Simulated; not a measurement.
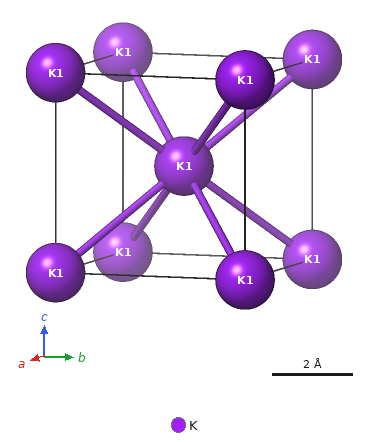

*The input geometry (ball-and-stick view of the cell 2 times as large as that of the calculation, set on its symmetry axes, seen slightly off an axis; atoms are numbered from 1 in the order of the input).*

Near neighbours in the crystal (not all of them lie inside the picture): K has 8 K at 4.37 Å.

Single-point calculation of K

System: K (1 atom in the cell).
Method: DFT, LDA, all-electron PAW with datasets made for the crystal, scalar-relativistic, no spin polarisation.

It belongs to a series of runs on one base structure; here: crystal datasets. Figures and captions count atoms from 1; the log counts them from 0 in places.

Input file:
```yaml
crystal:
  lattice:
    - [-2.5241080457, 2.5241080457, 2.5241080457]
    - [2.5241080457, -2.5241080457, 2.5241080457]
    - [2.5241080457, 2.5241080457, -2.5241080457]
  atoms:
    - { symbol: K, position: [0.0, 0.0, 0.0] }
kpoints:
  mp_grid: { grid: [14, 14, 14] }
scf:
  occupations: { method: fermi_dirac, width: 0.05 }
hamiltonian:
  xc: lda
  pseudopotentials: { kind: all_electron, datasets: crystal }
output:
  forces: true
  stress: true
  eigenvalues: true
```

Launch command:
```bash
dft run input.yaml --threads 1 --pin off --max-ram 3072MiB --backend cpu --events-out ev --progress --plain --runs-dir out
```

What the program printed:
```
hamiltonian.pseudopotentials.datasets: crystal makes datasets for this crystal and solves the spheres of its atoms anew in each pass: cutoff 200.0 eV, the density's 800.0 eV; recipe a48636ac6b2b.33, for an error of 0.50 meV an atom under PBE, 0.5 meV for the cell; an energy difference from a run of another recipe may be off by several times the error for the cell, under r2SCAN by more, where some 0.1 meV an atom stays at smaller errors; K in spheres of 1.376 Å, 9 of its electrons in bands
Engine: dft, x86_64-unknown-linux-gnu
Pseudopotentials: kind: all_electron
Pseudopotential: K, paw, valence charge 9, recommended cutoff 200 eV (normal), crystal/all_electron/lda/scalar/gaussian/K, Koelling and Harmon's equation, gaussian nucleus
Functional definition: SPW92
  exchange = slater_x
  correlation = pw_c
Crystal: 1 atoms, lattice volume = 64.326 Å³
Basis set: ecut = 200 eV, 381 PW (Γ)
Bands: 9, of which v1, the nominal top of the filled ones, is band 5 counted from 1 (4 counted from 0)
Symmetry: 48 space group operations
Space group: Im-3m (ITA 229), of the structure as read, at distance tolerance 4.0e-5 Å
k-points: 104 of 2744
Non-local potential: K, projectors of the file, l = 0: 2, l = 1: 3, l = 2: 2
PAW form: soft (Blöchl's): semilocal exchange-correlation on the pseudo side does not see the compensation charge
PAW one-centre angular grid: K, 110 points (default); XC on its mesh's 1971 points in the sphere
Initial density: superposition of atomic densities (neutral atoms: chi_scale 0, normalization atom)
Initial wavefunctions: pseudopotential atomic-orbital guess
Functional: x = slater, c = lda
iter 1 solved again at ethr=3.37e-4 eV; its pass at ethr=1.00e-1 eV (dr2=3.03e-2 eV) is discarded
SCF iter   1: F=—  HF=-16343.196265 eV  |F-HF|=—  |Δ(HF+E_count)|=         —  Δρ=5.10e-3  dr2=3.08e-2  ethr=3.37e-4  ⟨swp⟩=5.6  Hψ=7050  notcnv=0
preconditioner: auto → Kerker (q_TF=auto, 1.966 Å⁻¹)  [metal: Δε(μ)=0.036 eV  Ē_g=4.268 eV  σ=0.050 eV  W_gap=0.18  n_scr=12 (ndim 8)  ℏωp=4.6 eV  f_vac=0.000  D(μ)=0.79/eV (n_scr^D=0)]
SCF iter   2: F=—  HF=-16343.182469 eV  |F-HF|=—  |Δ(HF+E_count)|=   1.38e-2  Δρ=2.92e-3  dr2=1.33e-2  ethr=3.37e-4  ⟨swp⟩=2.6  Hψ=1948  notcnv=0  defer=1
iter 3 solved again at ethr=1.45e-5 eV; its pass at ethr=1.47e-4 eV (dr2=1.31e-3 eV) is discarded
SCF iter   3: F=—  HF=-16343.175436 eV  |F-HF|=—  |Δ(HF+E_count)|=   7.03e-3  Δρ=1.08e-3  dr2=1.22e-3  ethr=1.45e-5  ⟨swp⟩=2.8  Hψ=4496  notcnv=0  defer=1
SCF iter   4: F=—  HF=-16343.175398 eV  |F-HF|=—  |Δ(HF+E_count)|=   3.80e-5  Δρ=6.14e-4  dr2=4.21e-4  ethr=1.35e-5  ⟨swp⟩=2.0  Hψ=1424  notcnv=0  defer=1
SCF iter   5: F=—  HF=-16343.175443 eV  |F-HF|=—  |Δ(HF+E_count)|=   4.50e-5  Δρ=1.93e-4  dr2=1.45e-5  ethr=4.68e-6  ⟨swp⟩=2.0  Hψ=1459  notcnv=0  defer=1
SCF iter   6: F=—  HF=-16343.175444 eV  |F-HF|=—  |Δ(HF+E_count)|=   7.08e-7  Δρ=4.33e-5  dr2=1.72e-6  ethr=1.61e-7  ⟨swp⟩=3.0  Hψ=1758  notcnv=0
SCF iter   7: F=—  HF=-16343.175445 eV  |F-HF|=—  |Δ(HF+E_count)|=   9.63e-7  Δρ=1.56e-5  dr2=1.72e-7  ethr=1.92e-8  ⟨swp⟩=2.8  Hψ=1545  notcnv=0
SCF iter   8: F=-16343.175445 eV  HF=-16343.175445 eV  |F-HF|=1.33e-8  |Δ(HF+E_count)|=   1.14e-7  Δρ=3.47e-6  dr2=1.00e-8  ethr=1.92e-9  ⟨swp⟩=2.8  Hψ=1637  notcnv=0
SCF 1 converged in 8 iterations: F = -16343.175445 eV  dr2 = 1.00e-8
  Residual-converged pass: ⟨swp⟩=4.0  Hψ=2023  notcnv=0  max |occ|·‖R‖ = 3.7e-6 eV (tolerance 3.7e-6 eV)  dr2=1.01e-8  dr2_onsite=7.31e-10  max |Δocc| = 3.0e-9
  greatest PAW one-centre occupation: 0.988 electrons in one spin orbital (limit 2), on the K atom at site 0 (counted from 0), in its partial waves of l = 0
```

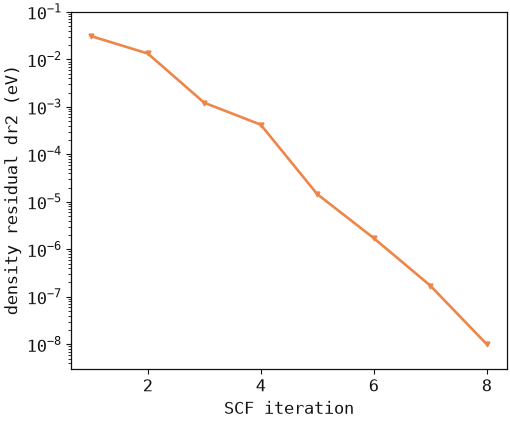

*Convergence of the self-consistent field: density residual dr2 against the SCF iteration.*

The residual falls at every step.

```
SCF converged after 8 iterations
Free energy (F): -16343.175445 eV
Harris-Foulkes:  -16343.175445 eV  (|F-HF|=1.33e-8)
Internal energy: -16343.169142 eV  (E = F + TS)
E sigma→0 (E₀):  -16343.172294 eV
Entropy (-TS):   -0.006303 eV (-6.303 meV/atom)
Past the cutoff: the bands carry plane waves up to 1.75 times it, of which those up to 1.5 times it add -0.000534 eV an atom, each by itself; the spheres take 0.000422 eV an atom off the energy for waves past 1.75 times it
By the cutoff:   a pressure is off by up to 0.005 GPa (1.2 times the spheres' own share and the shells' term, over an atom's volume, and 0.004 GPa: a bound that held against runs at twice the plane waves)
Past the cutoffs: a stress includes 0.0003 GPa for waves and charges beyond them, in addition to the slope of what the spheres take
In the spheres:  the bands' charges fall short by 1.0e-6 e at most (sound up to 1e-3)
Fermi energy:    2.337079 eV
--- Per-component energies (eV) ---
  E_band       = -136.158133
  E_kinetic    = 100.917494
  E_local      = -599.661268  (includes V_loc(G=0)·N_el)
  E_nonlocal   = 42.026906
  E_hartree    = 272.992672
  E_xc         = -48.842126
  E_vxc        = -63.796762  (∫ρ·V_xc dr)
  E_paw        = -16510.258605  (= ΣΔE_a)
  E_vpaw       = -981.701791  (= ΣTr[D̂ρ^β])
  E_ewald      = -420.415580
  E_smearing   = -0.006303  (= −TS)
  E_closure    = 820.071365  (closes the sum)
  Σ components = -16343.175445   (vs F -16343.175445, Δ=-1.82e-12)
  The terms above E_closure are by the made datasets' own strengths, without shells solved beside the bands.
--- Forces (eV/Å), atoms counted from 1 ---
  atom   1  K      0.00000000    -0.00000000     0.00000000
  max |Σ_I F_I| component: 1.39e-32 eV/Å
--- Stress (GPa, compression-positive) ---
       -0.011320       0.000000       0.000000
       -0.000000      -0.011320      -0.000000
        0.000000      -0.000000      -0.011320
  P = ⅓ Tr σ = -0.0113 GPa (-0.113 kbar)
--- Band table (eV; the first three rows and the last of 104) ---
  k-point 0: bands = ["-29.4497", "-13.0754", "-13.0754", "-13.0754", "-0.0207", "6.6169", "6.6169"]
  k-point 1: bands = ["-29.4493", "-13.0811", "-13.0772", "-13.0754", "0.0508", "6.5326", "6.5348"]
  k-point 2: bands = ["-29.4481", "-13.0970", "-13.0824", "-13.0754", "0.2622", "6.2014", "6.3210"]
  k-point 103: bands = ["-29.4351", "-13.1552", "-13.1552", "-13.1552", "3.9353", "3.9353", "6.1664"]
```

Summary:

```csv
quantity,value
outcome,converged
space group (tolerance 0.01 Å),Im-3m (229)
electrons in bands (core shells apart),9
free energy,−16343.1754 eV
Fermi energy,2.337 eV
pressure,−0.01 GPa
largest force (length of the vector),under 0.001 eV/Å
hardware,"1 thread of Intel Xeon @ 2.50GHz (Skylake/Cascade Lake), 192 GiB of memory available, shared host"
wall time,7.6 s
peak memory,0.39 GiB
```
